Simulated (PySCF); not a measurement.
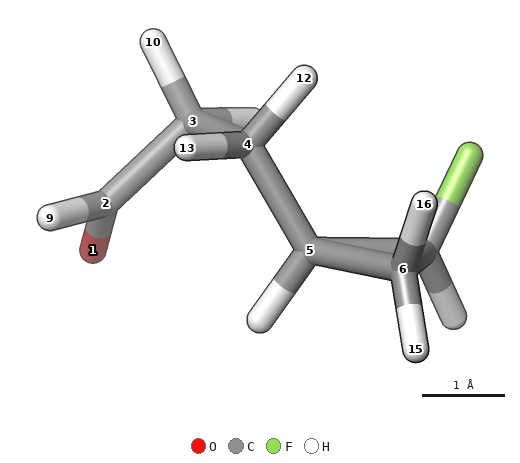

Figure 1. The structure as given in the input (stick view, seen at a tilt; atoms are numbered from 1 in the order of the input).

NMR shielding calculation of C$_{6}$H$_{9}$FO

The run: NMR shielding calculation of C$_{6}$H$_{9}$FO. Method and program: GIAO wB97X-D/pcSseg-1 NMR shielding, non-relativistic, IEF-PCM dimethylsulfoxide (PySCF 2.14.0).

The geometry comes from this level: GFN2-xTB. Figures and captions count atoms from 1; the log counts them from 0 in places.

### Input
```
{"job": {"xc": "wB97X-D", "basis": "pcSseg-1", "solvent": "dimethylsulfoxide", "kind": "nmr", "pop": false}, "charge": 0, "multiplicity": 1}
O      2.510990     0.035807    -2.028135
C      2.265395     0.177423    -0.864357
C      1.503361    -0.785194    -0.003325
C      0.437238    -0.070084     0.832132
C     -0.633932     0.519940    -0.056855
C     -2.008162     0.784134     0.499157
C     -1.795637    -0.328288    -0.474799
F     -1.862822    -1.606395    -0.000723
H      2.609933     1.078134    -0.314005
H      2.227268    -1.257652     0.666815
H      1.050307    -1.559069    -0.624448
H     -0.016820    -0.785406     1.519206
H      0.902183     0.724575     1.421721
H     -0.258093     1.211181    -0.802067
H     -2.554507     1.654783     0.173443
H     -2.187958     0.505030     1.525965
H     -2.195740    -0.286891    -1.479634
```

The first line tells a small driver script what to run in PySCF; the rest is the geometry in Å.

Launched with:
```bash
OMP_NUM_THREADS=1 python <driver script> task.json out
```

### The program's output
```
coarse grid: 14272 points
cycle   1  E = -408.6903367931  dE =  1.489e+00  |g| = 8.977e-01  |ddm| = 3.550e+00
cycle   2  E = -408.5918208733  dE =  9.852e-02  |g| = 1.226e+00  |ddm| = 1.275e+00
cycle   3  E = -408.8425009480  dE = -2.507e-01  |g| = 7.773e-02  |ddm| = 7.632e-01
cycle   4  E = -408.8434427062  dE = -9.418e-04  |g| = 5.066e-02  |ddm| = 7.398e-02
cycle   5  E = -408.8438817463  dE = -4.390e-04  |g| = 9.362e-03  |ddm| = 3.526e-02
cycle   6  E = -408.8439000352  dE = -1.829e-05  |g| = 3.763e-03  |ddm| = 1.150e-02
cycle   7  E = -408.8439035249  dE = -3.490e-06  |g| = 7.994e-04  |ddm| = 4.557e-03
final grid: 138408 points
cycle   8  E = -408.9106331594  dE = -2.232e-04  |g| = 7.163e-03  |ddm| = 4.929e-02
cycle   9  E = -408.9106357167  dE = -2.557e-06  |g| = 7.189e-03  |ddm| = 1.171e-02
cycle  10  E = -408.9106432469  dE = -7.530e-06  |g| = 7.001e-04  |ddm| = 4.078e-03
cycle  11  E = -408.9106433549  dE = -1.080e-07  |g| = 3.744e-04  |ddm| = 1.479e-03
cycle  12  E = -408.9106433877  dE = -3.280e-08  |g| = 9.446e-05  |ddm| = 3.532e-04
cycle  13  E = -408.9106433896  dE = -1.891e-09  |g| = 4.715e-05  |ddm| = 1.667e-04
cycle  14  E = -408.9106433901  dE = -5.507e-10  |g| = 1.026e-05  |ddm| = 6.093e-05
```

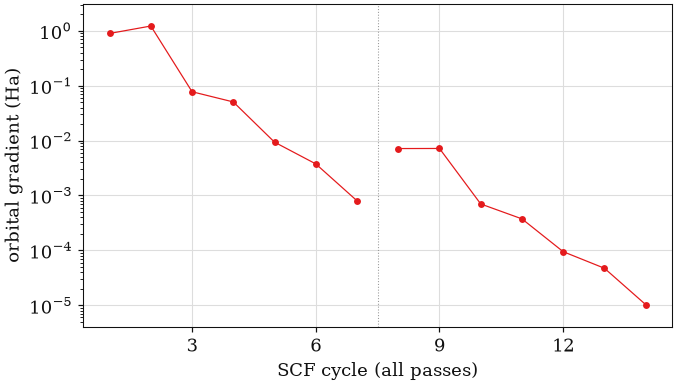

Figure 2. Convergence of the self-consistent field: orbital gradient against the SCF cycle. The dotted line marks the change from a coarse to the final integration grid. The first 7 cycles use a coarse grid, the final grid takes over at cycle 8, and the field converges after 14 cycles in all.

```
converged SCF energy = -408.9106433901

GIAO shielding tensors (ppm)
atom      isotropic    diamagn.    paramagn.     s11        s22        s33       span
  0 O     -320.540     399.556    -720.096   -905.682   -410.400    354.462   1260.143
  1 C      -31.439     249.372    -280.811   -123.589    -60.318     89.591    213.180
  2 C      138.487     250.764    -112.277    114.114    138.264    163.082     48.968
  3 C      162.686     247.476     -84.790    148.763    162.174    177.121     28.359
  4 C      167.779     250.933     -83.153    139.724    158.435    205.178     65.454
  5 C      174.041     256.308     -82.267    149.552    164.658    207.912     58.360
  6 C      111.712     246.211    -134.499     54.626     83.608    196.900    142.274
  7 F      438.431     475.187     -36.757    396.307    433.345    485.641     89.333
  8 H       21.771      28.235      -6.464     18.740     20.419     26.155      7.415
  9 H       29.110      28.800       0.310     25.230     26.910     35.189      9.960
 10 H       29.563      32.178      -2.615     25.614     30.190     32.884      7.270
 11 H       30.266      32.147      -1.881     25.936     29.892     34.969      9.033
 12 H       29.056      31.324      -2.268     23.749     27.960     35.460     11.711
 13 H       31.176      33.197      -2.021     24.546     29.501     39.481     14.936
 14 H       30.962      30.526       0.436     25.436     26.343     41.108     15.671
 15 H       31.061      31.438      -0.376     25.766     29.235     38.184     12.418
 16 H       26.950      30.434      -3.484     22.153     26.043     32.655     10.502
```

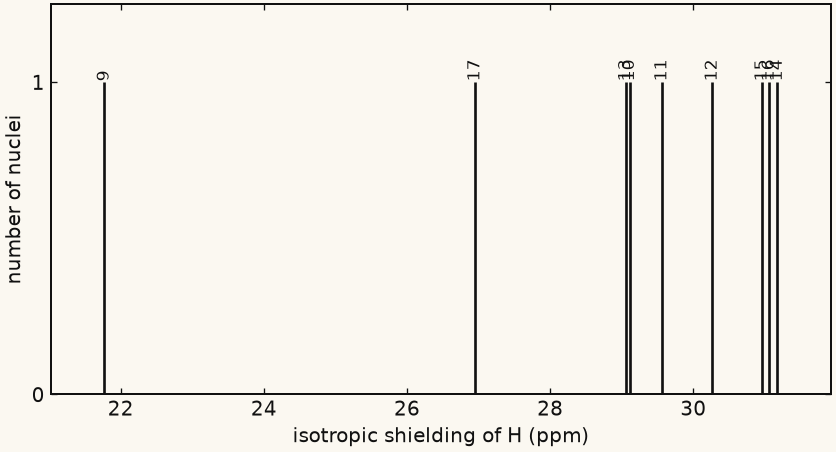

Figure 3. Isotropic shieldings of the hydrogen nuclei in this fixed geometry, labelled by atom number; shielding grows to the right, so chemical shift grows to the left. The least shielded is H9 (21.8 ppm), the most shielded H14 (31.2 ppm).

### Summary

- outcome: converged
- total energy: −408.910643 hartree
- HOMO: −9.39 eV
- LUMO: 1.29 eV
- dipole moment: 3.68 D
- isotropic shielding, O: −320.5 ppm
- isotropic shielding, C: −31.4 to 174.0 ppm
- isotropic shielding, F: 438.4 ppm
- isotropic shielding, H: 21.8 to 31.2 ppm
- hardware: 1 CPU thread, shared host
- wall time: 34 s
- peak memory: 0.97 GiB

Hardware used: one thread of Intel Xeon Platinum 8488C. The machine was shared with other jobs.
